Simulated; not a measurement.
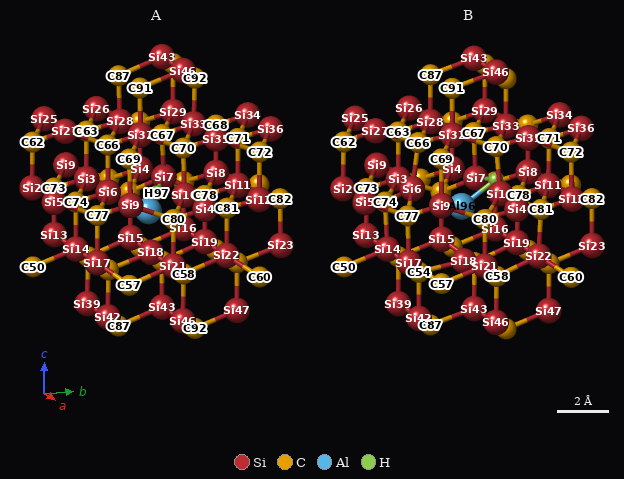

Two geometries of a defect cell of composition Si$_{48}$C$_{47}$AlH (cell charge −1), drawn at one scale. One is the start of a relaxation, the other its converged end. Style: ball-and-stick. Shown: the atoms within 5.8 Å of the atom that moves most (axes of the cell of the calculation (origin shifted)), slightly off an axis.

Theory: DFT, PBEsol, PAW, plane waves. (plane-wave cutoff 420 eV; k-point mesh 1 × 1 × 1; mesh shifted by (0.25, 0.25, 0.25); collinear spin; atoms relaxed in a fixed cell; force threshold 0.03 eV/Å; at most 80 steps)

**Which one is relaxed?**

Structure B is the relaxed one. After 16 geometry steps the energy has fallen by 10.283 eV per cell of the calculation. The largest force component goes from 17 to 0.021 eV/Å. The H atom moves most: 1.34 Å along [3 3 2]. Largest moves by element: H 1.34 Å, Al 0.39 Å, Si 0.36 Å, C 0.12 Å. The lattice vectors keep their values. Near-neighbour distances that change, for instance: Si–Si 3.062 → 3.692 Å, H–Si 2.405 → 1.797 Å, Al–Si 2.741 → 2.214 Å, Si–Si 3.101 → 3.603 Å. Bond angles that change, for instance: Si–H–Al 177.1° → 77.4°, C–Si–H 97.7° → 148.4°, C–Si–H 96.2° → 78.5°. Cost: 15 s on 1 × NVIDIA GB200 with 8 threads of Arm Neoverse-V2, peak memory 2 GiB.

Limits of the set-up: the cell is charged, on a uniform background, and energies carry no finite-size correction.
